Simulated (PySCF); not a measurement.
**C$_{6}$H$_{11}$F$_{3}$Si: NMR shielding calculation**

System: C$_{6}$H$_{11}$F$_{3}$Si, SMILES CC(C)(C)[SiH2]C(F)=C(F)F.
Method: GIAO PBE0/pcSseg-1 NMR shielding, non-relativistic, gas phase (PySCF 2.14.0).

The geometry comes from this level: PBE0-D3(BJ)/def2-SVP. It belongs to a series of runs on one base structure; here: H on Si replaced by CF=CF2. Figures and captions count atoms from 1; the log counts them from 0 in places.

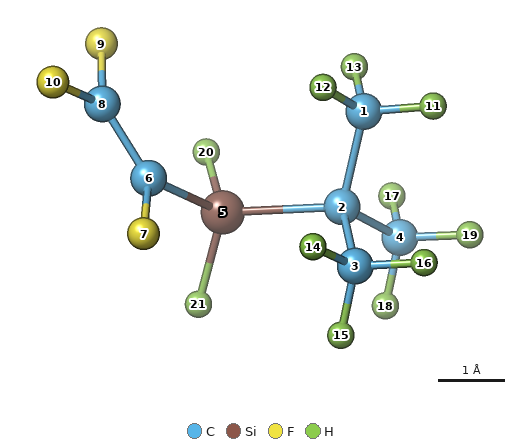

The structure (ball-and-stick view, seen at a tilt; atoms are numbered from 1 in the order of the input). Bond lengths as drawn: C–C 1.34 to 1.53 Å, C–F 1.31 to 1.35 Å, C–H 1.10 Å, C–Si 1.88 to 1.90 Å and H–Si 1.49 Å.

### Summary

```json
{"quantity": "outcome", "value": "converged"}
{"quantity": "total energy", "value": "−823.493648 hartree"}
{"quantity": "HOMO", "value": "−7.29 eV"}
{"quantity": "LUMO", "value": "−0.12 eV"}
{"quantity": "dipole moment", "value": "1.75 D"}
{"quantity": "isotropic shielding, C", "value": "12.8 to 166.3 ppm"}
{"quantity": "isotropic shielding, Si", "value": "387.3 ppm"}
{"quantity": "isotropic shielding, F", "value": "257.6 to 386.2 ppm"}
{"quantity": "isotropic shielding, H", "value": "26.9 to 30.4 ppm"}
{"quantity": "hardware", "value": "1 CPU thread, shared host"}
{"quantity": "wall time", "value": "53 s"}
{"quantity": "peak memory", "value": "1.2 GiB"}
```

### The input
```
{"job": {"kind": "nmr", "xc": "PBE0", "basis": "pcSseg-1"}, "charge": 0, "multiplicity": 1}
C     -0.752056     0.884786     1.236543
C     -0.867232    -0.133088     0.098453
C     -1.192639     0.582698    -1.215565
C     -1.950956    -1.164895     0.421864
Si     0.793786    -1.042502    -0.074249
C      2.152368     0.180099    -0.525036
F      2.095386     0.717466    -1.762435
C      3.147458     0.602167     0.262319
F      3.323434     0.181377     1.490679
F      4.056063     1.473829    -0.083649
H     -1.708242     1.420964     1.368351
H      0.023500     1.640211     1.031822
H     -0.507705     0.403386     2.197330
H     -0.415262     1.311720    -1.490970
H     -1.295201    -0.126095    -2.052920
H     -2.148637     1.127909    -1.124671
H     -1.745018    -1.697978     1.364311
H     -2.052444    -1.917208    -0.376968
H     -2.930725    -0.667603     0.532529
H      1.177559    -1.700568     1.209088
H      0.727924    -2.054389    -1.172639
```

The first line tells a small driver script what to run in PySCF; the rest is the geometry in Å.

Launched with:
```bash
OMP_NUM_THREADS=1 python <driver script> task.json out
```

### Log
```
coarse grid: 18224 points
cycle   1  E = -823.2933785325  dE =  1.146e+00  |g| = 7.977e-01  |ddm| = 3.987e+00
cycle   2  E = -823.1508269247  dE =  1.426e-01  |g| = 1.203e+00  |ddm| = 1.353e+00
cycle   3  E = -823.4136003912  dE = -2.628e-01  |g| = 1.166e-01  |ddm| = 8.922e-01
cycle   4  E = -823.4156450005  dE = -2.045e-03  |g| = 6.129e-02  |ddm| = 1.395e-01
cycle   5  E = -823.4163555445  dE = -7.105e-04  |g| = 1.463e-02  |ddm| = 5.695e-02
cycle   6  E = -823.4163923735  dE = -3.683e-05  |g| = 5.551e-03  |ddm| = 1.399e-02
cycle   7  E = -823.4163992278  dE = -6.854e-06  |g| = 9.210e-04  |ddm| = 4.652e-03
final grid: 173080 points
cycle   8  E = -823.4936253595  dE = -5.613e-05  |g| = 9.576e-03  |ddm| = 3.663e-02
cycle   9  E = -823.4936080282  dE =  1.733e-05  |g| = 1.315e-02  |ddm| = 1.913e-02
cycle  10  E = -823.4936476109  dE = -3.958e-05  |g| = 1.187e-03  |ddm| = 1.109e-02
cycle  11  E = -823.4936478677  dE = -2.568e-07  |g| = 3.657e-04  |ddm| = 1.128e-03
cycle  12  E = -823.4936478939  dE = -2.628e-08  |g| = 1.431e-04  |ddm| = 4.075e-04
cycle  13  E = -823.4936478984  dE = -4.508e-09  |g| = 3.650e-05  |ddm| = 1.424e-04
cycle  14  E = -823.4936478987  dE = -2.731e-10  |g| = 8.469e-06  |ddm| = 3.869e-05
```

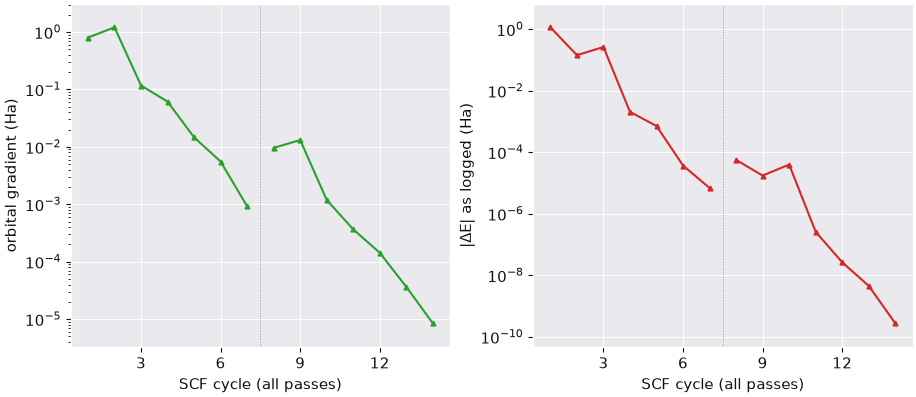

Convergence of the self-consistent field: orbital gradient and size of the energy change against the SCF cycle. The dotted line marks the change from a coarse to the final integration grid. The first 7 cycles use a coarse grid, the final grid takes over at cycle 8, and the field converges after 14 cycles in all.

```
converged SCF energy = -823.4936478987

GIAO shielding tensors (ppm)
atom      isotropic    diamagn.    paramagn.     s11        s22        s33       span
  0 C      156.525     248.983     -92.459    141.471    144.366    183.737     42.266
  1 C      166.330     248.974     -82.644    161.425    167.474    170.091      8.666
  2 C      156.502     248.705     -92.203    142.764    143.750    182.992     40.228
  3 C      156.440     246.912     -90.472    141.050    142.649    185.621     44.571
  4 Si     387.324     882.251    -494.927    352.095    363.589    446.287     94.192
  5 C       51.416     258.123    -206.707     14.774     54.042     85.433     70.659
  6 F      386.222     472.531     -86.309    291.816    394.669    472.179    180.363
  7 C       12.799     251.362    -238.563    -74.736     54.033     59.100    133.836
  8 F      290.001     474.479    -184.478    266.726    284.212    319.064     52.338
  9 F      257.621     468.005    -210.384    199.089    272.090    301.685    102.596
 10 H       30.369      31.432      -1.063     26.714     27.825     36.567      9.852
 11 H       29.969      32.349      -2.380     25.401     29.019     35.486     10.085
 12 H       30.242      31.855      -1.613     26.523     27.626     36.577     10.054
 13 H       29.864      31.778      -1.914     24.628     29.392     35.572     10.944
 14 H       30.152      31.331      -1.179     26.642     27.325     36.490      9.848
 15 H       30.416      31.235      -0.820     26.723     27.843     36.681      9.957
 16 H       30.199      30.293      -0.093     25.942     27.801     36.855     10.912
 17 H       30.140      30.222      -0.082     25.959     27.732     36.729     10.770
 18 H       30.285      30.124       0.162     26.606     27.660     36.590      9.984
 19 H       27.070      30.902      -3.831     23.525     26.118     31.567      8.043
 20 H       26.932      30.003      -3.071     23.366     25.462     31.967      8.602
```

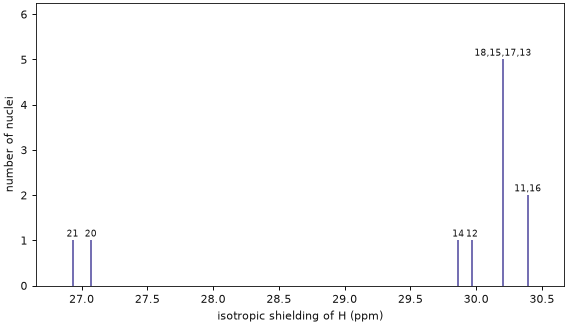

Isotropic shieldings of the hydrogen nuclei in this fixed geometry, labelled by atom number; shielding grows to the right, so chemical shift grows to the left. The least shielded is H21 (26.9 ppm), the most shielded H16 (30.4 ppm).

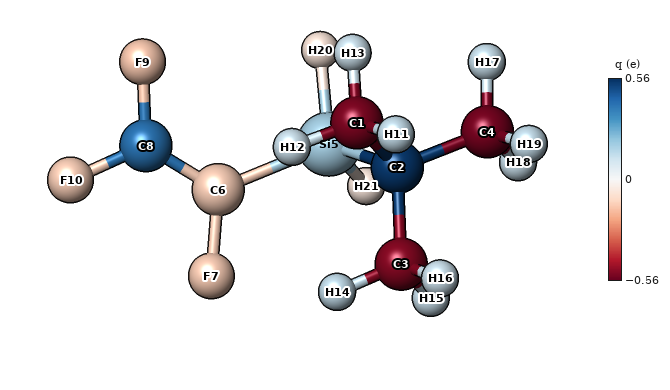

ESP-fitted charges, as the colour of each atom (ball-and-stick view, seen at a tilt; atoms are numbered from 1 in the order of the input). By element: C −0.53 to +0.54, Si +0.19, F −0.15 to −0.13 and H −0.07 to +0.13 e.

Hardware used: one thread of Arm Neoverse V2. The machine was shared with other jobs.
